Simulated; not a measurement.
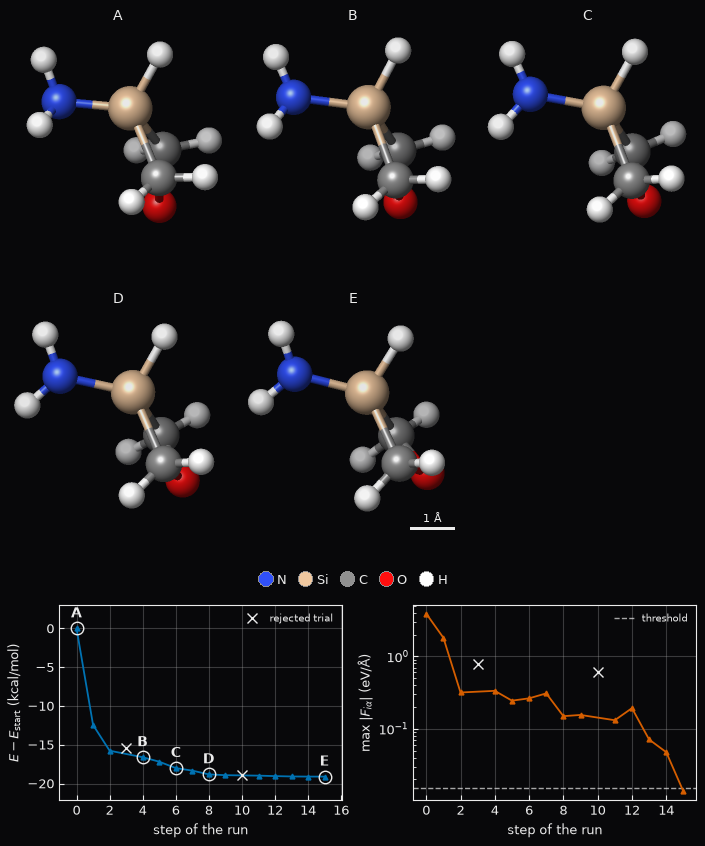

Frames of a relaxation of C₂H₇NOSi, marked on the history of the run. A ball-and-stick model, seen from a free direction.

The run was meant to prepare an end point of a later path (inversion) calculation, from a guessed geometry; whether the relaxed structure still is that end point isn't judged here.

Method: RKS PBE0-D4/def2-SVP. (no spin polarisation; force threshold 0.015 eV/Å; at most 40 steps)

Question: What happens along the run?

Answer: The largest move after the best rigid fit is that of the O atom, 0.85 Å. By element the largest moves are O 0.85 Å, H 0.79 Å, N 0.34 Å, C 0.14 Å, Si 0.06 Å. Some distances before and after: C–O 1.516 → 1.432 Å, N–Si 1.631 → 1.715 Å, C–H 1.047 → 1.109 Å, C–Si 1.850 → 1.905 Å. Among the angles between lasting bonds that change: Si–N–H 110.9° → 124.1°, H–N–H 102.6° → 112.8°, C–O–C 94.3° → 104.1°. Over 13 accepted moves (15 points after the start) the energy falls by 19.1 kcal/mol. Largest force component: 3.9 eV/Å at the start, 0.014 eV/Å at the end. The line search rejected the trial steps at points 3, 10 of the run, counted from 0. From step 0 to 4: H atoms move most (0.19 Å), energy −16.6 kcal/mol. From step 4 to 6: an H atom moves most (0.24 Å), energy −1.40 kcal/mol. From step 6 to 8: an H atom moves most (0.30 Å), energy −0.81 kcal/mol. From step 8 to 15: the O atom moves most (0.28 Å), energy −0.29 kcal/mol.

The PBE0-D4/def2-SVP relaxation behind this (12 atoms in its input) needed 39 s (wall time) on 2 threads of AMD EPYC 7B13 (Zen 3), with a peak memory of 0.26 GiB. Command: `dft run input.yaml --threads 2 --pin off --max-ram 3072MiB --backend cpu --events-out ev --progress --plain --runs-dir out`. The host was shared, and the program was a development build.
